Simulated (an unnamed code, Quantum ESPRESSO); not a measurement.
# Gate doping of Nb2COS MXene, 1 layer, part 2 of 7

How rigid are the bands of Nb2COS MXene, 1 layer under field-effect doping?

Quantum ESPRESSO 7.5; plane-wave DFT, PBE, GBRV ultrasoft pseudopotentials; geometry by the unnamed code with PAW datasets.

So far: The starting structure; Geometry from the unnamed code.

## Step 3: Ground state: neutral sheet, no gate

The neutral sheet is the reference for densities and bands.

Level of this step: plane-wave DFT, PBE, GBRV ultrasoft pseudopotentials (Quantum ESPRESSO 7.5).

The input, g0.in:

```
&control
  prefix = 'g0'
  outdir = './out'
  pseudo_dir = './pseudo'
  calculation = 'scf'
  tprnfor = .true.
  tefield = .true.
  dipfield = .true.
/
&system
  ibrav = 0
  nat = 5
  ntyp = 4
  ecutwfc = 40
  ecutrho = 200
  occupations = 'smearing'
  smearing = 'fd'
  degauss = 0.004
  edir = 3
  emaxpos = 0.199998
  eopreg = 0.01
  eamp = 0.0
  nbnd = 27
/
&electrons
  conv_thr = 1e-07
  mixing_beta = 0.4
  electron_maxstep = 120
  mixing_mode = 'local-TF'
/
ATOMIC_SPECIES
  S   32.0600  s_pbe_v1.4.uspp.F.UPF
  Nb  92.9064  nb_pbe_v1.uspp.F.UPF
  C   12.0110  c_pbe_v1.2.uspp.F.UPF
  O   15.9990  o_pbe_v1.2.uspp.F.UPF
CELL_PARAMETERS angstrom
  3.19789447489774 -0.00000000000000 0.00000000000000
  -1.59894723744887 2.76945785388334 -0.00000000000000
  0.00000000000000 -0.00000000000000 27.35869525870000
ATOMIC_POSITIONS crystal
  S   0.333333333333 0.666666666667 0.405591227373
  Nb  0.666666666667 0.333333333333 0.466423228398
  C   0.000000000000 -0.000000000000 0.511495276994
  Nb  0.333333333333 0.666666666667 0.556587719802
  O   0.666666666667 0.333333333333 0.594606865733
K_POINTS automatic
  12 12 1 0 0 0
```

On the command line:

```
> OMP_NUM_THREADS=1 mpirun -n 4 pw.x -nk 4 -in g0.in > g0.out
```

Log:

```text
Program PWSCF v.7.5 starts
[citation notice left out]

     Parallel version (MPI & OpenMP), running on       4 processor cores
     Number of MPI processes:                 4
     Threads/MPI process:                     1

     MPI processes distributed on     1 nodes
[...]
Current dimensions of program PWSCF are:
     Max number of different atomic species (ntypx) = 10
     Max number of k-points (npk) =  40000
     Max angular momentum in pseudopotentials (lmaxx) =  4
     Presently no symmetry can be used with electric field

     K-points division:     npool     =       4
     Subspace diagonalization in iterative solution of the eigenvalue problem:
     a serial algorithm will be used

     G-vector sticks info
     --------------------
     sticks:   dense  smooth     PW     G-vecs:    dense   smooth      PW
     Sum         499     409    139                78179    55577   10987

     Using Slab Decomposition

     bravais-lattice index     =            0
     lattice parameter (alat)  =       6.0431  a.u.
     unit-cell volume          =    1635.1247 (a.u.)^3
     number of atoms/cell      =            5
     number of atomic types    =            4
     number of electrons       =        42.00
     number of Kohn-Sham states=           27
     kinetic-energy cutoff     =      40.0000  Ry
     charge density cutoff     =     200.0000  Ry
     scf convergence threshold =      1.0E-07
     mixing beta               =       0.4000
     number of iterations used =            8  local-TF  mixing
     Exchange-correlation= SLA  PW   PBE  PBE
                           (   1   4   3   4   0   0   0)

     celldm(1)=   6.043145  celldm(2)=   0.000000  celldm(3)=   0.000000
     celldm(4)=   0.000000  celldm(5)=   0.000000  celldm(6)=   0.000000

     crystal axes: (cart. coord. in units of alat)
               a(1) = (   1.000000  -0.000000   0.000000 )
               a(2) = (  -0.500000   0.866025  -0.000000 )
               a(3) = (   0.000000  -0.000000   8.555221 )

     reciprocal axes: (cart. coord. in units 2 pi/alat)
               b(1) = (  1.000000  0.577350  0.000000 )
               b(2) = (  0.000000  1.154701  0.000000 )
               b(3) = (  0.000000  0.000000  0.116888 )

     PseudoPot. # 1 for S  read from file:
     ./pseudo/s_pbe_v1.4.uspp.F.UPF
     Pseudo is Ultrasoft + core correction, Zval =  6.0
     Generated by new atomic code, or converted to UPF format
     Using radial grid of  907 points,  6 beta functions with:
                l(1) =   0
                l(2) =   0
                l(3) =   1
                l(4) =   1
                l(5) =   2
                l(6) =   2
     Q(r) pseudized with  8 coefficients,  rinner =    1.300   1.300   1.300
                                                       1.300   1.300

     PseudoPot. # 2 for Nb read from file:
     ./pseudo/nb_pbe_v1.uspp.F.UPF
     Pseudo is Ultrasoft + core correction, Zval = 13.0
     Generated by new atomic code, or converted to UPF format
     Using radial grid of  887 points,  6 beta functions with:
                l(1) =   0
                l(2) =   0
                l(3) =   1
                l(4) =   1
                l(5) =   2
                l(6) =   2
     Q(r) pseudized with  6 coefficients,  rinner =    1.000   1.000   1.000
                                                       1.000   1.000

     PseudoPot. # 3 for C  read from file:
     ./pseudo/c_pbe_v1.2.uspp.F.UPF
     Pseudo is Ultrasoft + core correction, Zval =  4.0
     Generated by new atomic code, or converted to UPF format
     Using radial grid of  721 points,  4 beta functions with:
                l(1) =   0
                l(2) =   0
                l(3) =   1
                l(4) =   1
     Q(r) pseudized with  8 coefficients,  rinner =    1.100   1.100   1.100

     PseudoPot. # 4 for O  read from file:
     ./pseudo/o_pbe_v1.2.uspp.F.UPF
     Pseudo is Ultrasoft + core correction, Zval =  6.0
     Generated by new atomic code, or converted to UPF format
     Using radial grid of  737 points,  5 beta functions with:
                l(1) =   0
                l(2) =   0
                l(3) =   1
                l(4) =   1
                l(5) =   2
     Q(r) pseudized with  8 coefficients,  rinner =    0.900   0.900   0.900
                                                       0.900   0.900

     atomic species   valence    mass     pseudopotential
     S                 6.00    32.06000     S ( 1.00)
     Nb               13.00    92.90640     Nb( 1.00)
     C                 4.00    12.01100     C ( 1.00)
     O                 6.00    15.99900     O ( 1.00)

     No symmetry found

   Cartesian axes

     site n.     atom                  positions (alat units)
         1        S      tau(   1) = (  -0.0000000   0.5773503   3.4699227  )
         2        Nb     tau(   2) = (   0.5000000   0.2886751   3.9903540  )
         3        C      tau(   3) = (   0.0000000  -0.0000000   4.3759553  )
         4        Nb     tau(   4) = (  -0.0000000   0.5773503   4.7617312  )
         5        O      tau(   5) = (   0.5000000   0.2886751   5.0869934  )

     number of k points=    74  Fermi-Dirac smearing, width (Ry)=  0.0040
                       cart. coord. in units 2pi/alat
        k(    1) = (   0.0000000   0.0000000   0.0000000), wk =   0.0138889
        k(    2) = (   0.0000000   0.0962250   0.0000000), wk =   0.0277778
        k(    3) = (   0.0000000   0.1924501   0.0000000), wk =   0.0277778
        k(    4) = (   0.0000000   0.2886751   0.0000000), wk =   0.0277778
        k(    5) = (   0.0000000   0.3849002   0.0000000), wk =   0.0277778
        k(    6) = (   0.0000000   0.4811252   0.0000000), wk =   0.0277778
        k(    7) = (   0.0000000  -0.5773503   0.0000000), wk =   0.0138889
        k(    8) = (   0.0833333   0.0481125   0.0000000), wk =   0.0277778
        k(    9) = (   0.0833333   0.1443376   0.0000000), wk =   0.0277778
        k(   10) = (   0.0833333   0.2405626   0.0000000), wk =   0.0277778
[...]
k(   74) = (  -0.5000000  -0.8660254   0.0000000), wk =   0.0138889

     Dense  grid:    78179 G-vectors     FFT dimensions: (  27,  27, 240)

     Smooth grid:    55577 G-vectors     FFT dimensions: (  25,  25, 216)

     Initial potential from superposition of free atoms

     starting charge      41.9945, renormalised to      42.0000

     negative rho (up, down):  4.279E-03 0.000E+00

[...]
iteration # 13     ecut=    40.00 Ry     beta= 0.40
[...]
negative rho (up, down):  3.412E-03 0.000E+00

[...]
Dipole               -0.0705 Ry au,         -0.1791 Debye
[...]
total energy              =    -304.07102418 Ry
     estimated scf accuracy    <       0.00043139 Ry

     iteration # 14     ecut=    40.00 Ry     beta= 0.40
[...]
negative rho (up, down):  4.232E-03 0.000E+00

[...]
Dipole               -0.0478 Ry au,         -0.1214 Debye
[...]
total energy              =    -304.07097533 Ry
     estimated scf accuracy    <       0.00029373 Ry

[...]
iteration # 18     ecut=    40.00 Ry     beta= 0.40
[...]
negative rho (up, down):  5.058E-03 0.000E+00

[...]
Dipole               -0.0168 Ry au,         -0.0426 Debye
[...]
total energy              =    -304.07094578 Ry
     estimated scf accuracy    <       0.00002302 Ry

     iteration # 19     ecut=    40.00 Ry     beta= 0.40
[...]
negative rho (up, down):  4.805E-03 0.000E+00

[...]
Dipole               -0.0145 Ry au,         -0.0368 Debye
[...]
total energy              =    -304.07094216 Ry
     estimated scf accuracy    <       0.00000982 Ry

     iteration # 20     ecut=    40.00 Ry     beta= 0.40
[...]
negative rho (up, down):  4.773E-03 0.000E+00

[...]
Dipole               -0.0116 Ry au,         -0.0295 Debye
[...]
total energy              =    -304.07094109 Ry
     estimated scf accuracy    <       0.00000448 Ry

     iteration # 21     ecut=    40.00 Ry     beta= 0.40
[...]
negative rho (up, down):  4.731E-03 0.000E+00

[...]
Dipole               -0.0088 Ry au,         -0.0223 Debye
[...]
total energy              =    -304.07094080 Ry
     estimated scf accuracy    <       0.00000295 Ry

     iteration # 22     ecut=    40.00 Ry     beta= 0.40
[...]
negative rho (up, down):  4.733E-03 0.000E+00

[...]
Dipole               -0.0094 Ry au,         -0.0239 Debye
[...]
total energy              =    -304.07094097 Ry
     estimated scf accuracy    <       0.00000068 Ry

     iteration # 23     ecut=    40.00 Ry     beta= 0.40
[...]
negative rho (up, down):  4.752E-03 0.000E+00

[...]
Dipole               -0.0097 Ry au,         -0.0246 Debye
[...]
total energy              =    -304.07094093 Ry
     estimated scf accuracy    <       0.00000039 Ry

     iteration # 24     ecut=    40.00 Ry     beta= 0.40
[...]
negative rho (up, down):  4.782E-03 0.000E+00

[...]
Dipole               -0.0089 Ry au,         -0.0226 Debye
[...]
total energy              =    -304.07094091 Ry
     estimated scf accuracy    <       0.00000019 Ry

     iteration # 25     ecut=    40.00 Ry     beta= 0.40
[...]
negative rho (up, down):  4.785E-03 0.000E+00

[...]
Dipole               -0.0092 Ry au,         -0.0235 Debye
[...]
End of self-consistent calculation

          k = 0.0000 0.0000 0.0000 (  6897 PWs)   bands (ev):

   -56.4519 -55.6825 -32.6575 -32.2537 -32.2537 -31.7652 -31.5433 -31.5433
   -19.0187 -13.9929 -11.6904  -6.8955  -5.9584  -5.9584  -4.5380  -3.6029
    -3.6029  -2.3863  -0.9131  -0.9131  -0.6085  -0.6085  -0.2793   1.1029
     1.1029   2.1285   2.7253

          k = 0.0000 0.0962 0.0000 (  6935 PWs)   bands (ev):

   -56.4476 -55.6785 -32.6462 -32.3017 -32.2631 -31.7585 -31.5810 -31.5517
   -18.9882 -13.8994 -11.6952  -6.7806  -5.9898  -5.8845  -4.4456  -3.8976
    -3.6138  -2.3189  -1.6046  -1.3668  -0.6988  -0.1440   0.1648   1.1308
     1.2173   2.2863   2.5971

          k = 0.0000 0.1925 0.0000 (  6949 PWs)   bands (ev):

   -56.4357 -55.6676 -32.6160 -32.4278 -32.2885 -31.7449 -31.6801 -31.5744
   -18.9133 -13.6386 -11.6949  -6.4948  -5.9458  -5.6971  -4.7869  -3.8399
    -3.6838  -3.0707  -1.9730  -1.7170  -1.1217   0.2147   0.6746   1.1841
     1.6681   2.3867   2.8203

          k = 0.0000 0.2887 0.0000 (  6969 PWs)   bands (ev):

   -56.4194 -55.6527 -32.5985 -32.5697 -32.3230 -31.8195 -31.7215 -31.6052
   -18.8309 -13.2734 -11.6469  -6.3042  -5.6497  -5.4977  -5.2137  -4.1404
    -3.8001  -3.6280  -2.3498  -1.8258  -1.5039   0.5405   1.0208   1.3366
     2.2254   2.3923   2.8907

          k = 0.0000 0.3849 0.0000 (  6992 PWs)   bands (ev):

   -56.4031 -55.6377 -32.7526 -32.5366 -32.3573 -31.9438 -31.7087 -31.6358
   -18.7706 -12.9168 -11.4960  -6.4963  -5.5398  -5.4041  -5.1493  -4.6222
    -3.9183  -3.8451  -2.5545  -1.8041  -1.7707   1.0276   1.1254   1.7111
     2.4420   2.4595   3.1432

          k = 0.0000 0.4811 0.0000 (  6994 PWs)   bands (ev):

   -56.3911 -55.6267 -32.8651 -32.5136 -32.3822 -32.0284 -31.7000 -31.6581
   -18.7399 -12.6879 -11.2567  -6.9472  -5.7096  -5.4140  -4.8823  -4.4623
    -4.3927  -3.8161  -2.5630  -1.8847  -1.7330   1.0548   1.5151   2.0682
     2.5194   2.6939   3.3817

[...]
the Fermi energy is    -0.1533 ev

!    total energy              =    -304.07094087 Ry
     estimated scf accuracy    <       0.00000007 Ry
     smearing contrib. (-TS)   =      -0.00146050 Ry
     internal energy E=F+TS    =    -304.06948037 Ry

     The total energy is F=E-TS. E is the sum of the following terms:
     one-electron contribution =   -3695.06623773 Ry
     hartree contribution      =    1847.69751837 Ry
     xc contribution           =     -56.21828452 Ry
     ewald contribution        =    1599.51752286 Ry
     electric field correction =       0.00000066 Ry

     convergence has been achieved in  25 iterations

     negative rho (up, down):  4.785E-03 0.000E+00

     Forces acting on atoms (cartesian axes, Ry/au):

     atom    1 type  1   force =    -0.00000013    0.00000015    0.00064413
     atom    2 type  2   force =    -0.00000023    0.00000000   -0.00010533
     atom    3 type  3   force =    -0.00000021    0.00000013    0.00014543
     atom    4 type  2   force =     0.00000025   -0.00000037   -0.00103334
     atom    5 type  4   force =     0.00000032    0.00000008    0.00034911

     Total force =     0.001279     Total SCF correction =     0.001510
     SCF correction compared to forces is large: reduce conv_thr to get better values

[...]
=------------------------------------------------------------------------------=
   JOB DONE.
=------------------------------------------------------------------------------=
[key lines of the parts left out:]
Dipole field         -0.0001 Ry au,
```

This step gave:

```
free energy                          : -4137.0959 eV
energy at zero smearing              : -4137.0860 eV
Fermi energy                         : -0.1533 eV
dipole along the normal              : -0.004893 e·Å
valence top, on the run's zero       : 0.3533 eV
conduction bottom, on the run's zero : -0.6085 eV
```

By band count these two levels touch or overlap: there is no gap, and they are no band edges.

The run needed 25 iterations to bring the estimated error under 1e-07 Ry.

## Step 4: Density by pp.x

The density shows how far the electrons spill into the vacuum.

The input, g0.rho.in:

```
&inputpp
  prefix = 'g0'
  outdir = './out'
  filplot = 'g0.rho.dat'
  plot_num = 0
/
```

On the command line:

```
> OMP_NUM_THREADS=1 mpirun -n 4 pp.x -in g0.rho.in > g0.rho.out
```

Log:

```text
[banner, memory and clock lines left out]
Program POST-PROC v.7.5 starts

          URL

     ./out/g0.save/

     IMPORTANT: XC functional enforced from input :
     Exchange-correlation= PBE
                           (   1   4   3   4   0   0   0)
     Any further DFT definition will be discarded
     Please, verify this is what you really want

     negative rho (up, down):  4.785E-03 0.000E+00

     Adding external electric field

     Computed dipole along edir(3) :
        Dipole               -0.0092 Ry au,         -0.0235 Debye
        Dipole field         -0.0001 Ry au,

        Potential amp.        0.0073 Ry
        Total length         51.1834 bohr

     Calling punch_plot, plot_num =   0
     Writing data to file  g0.rho.dat
     Message from routine chdens:
     namelist plot not found or invalid, exiting
```

Numbers from this step:

```
electrons by integration : 42.00 e
```

Mean over planes. Valence density, planar mean against z:

| z (Å) | valence density, planar mean (e/Å³) |
| --- | --- |
| 7.5 | 3.6e-5 |
| 10.0 | 0.0872 |
| 12.5 | 1.01 |
| 15.0 | 1.05 |
| 17.5 | 0.0212 |
| 20.0 | 4.5e-6 |

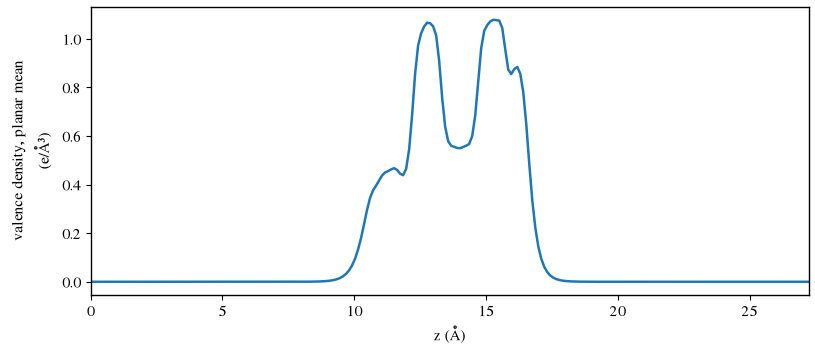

Valence density, planar mean against z.

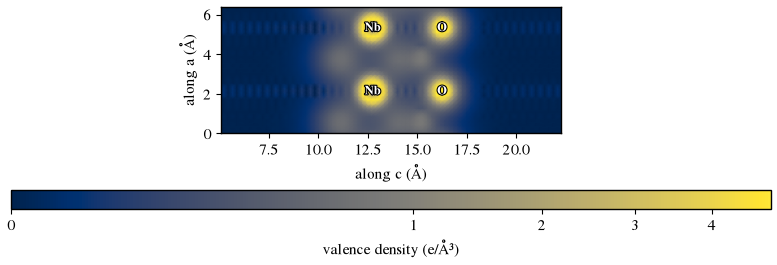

Valence density in the ca plane at fractional y = 0.333, with atoms of Nb and O within 0.2 Å of it. It is the smooth field of the valence electrons, not physical close to the nuclei. The colour scale is stretched toward low values. The far vacuum is left out of the map.

## Step 5: Electrostatic potential

The neutral sheet's potential is written as the reference.

The input, g0.pot.in:

```
&inputpp
  prefix = 'g0'
  outdir = './out'
  filplot = 'g0.pot.dat'
  plot_num = 11
/
```

On the command line:

```
> OMP_NUM_THREADS=1 mpirun -n 4 pp.x -in g0.pot.in > g0.pot.out
```

[end of part 2 of 7]

[Logs are printed without paths, hosts, clocks, repeated set-up lines and the standing remarks that a program may print on its own settings, such as how far it seeks lower states.]

[Hosts, paths, dates, database ids (printed as entryN), source tags and the programs' standing remarks are cut or masked in the printed files.]

[Maps of the electrostatic potential energy from the unnamed code leave out the sawtooth potential of an applied field or a dipole correction, so their vacuum need not be flat; planar profiles and work functions include it.]
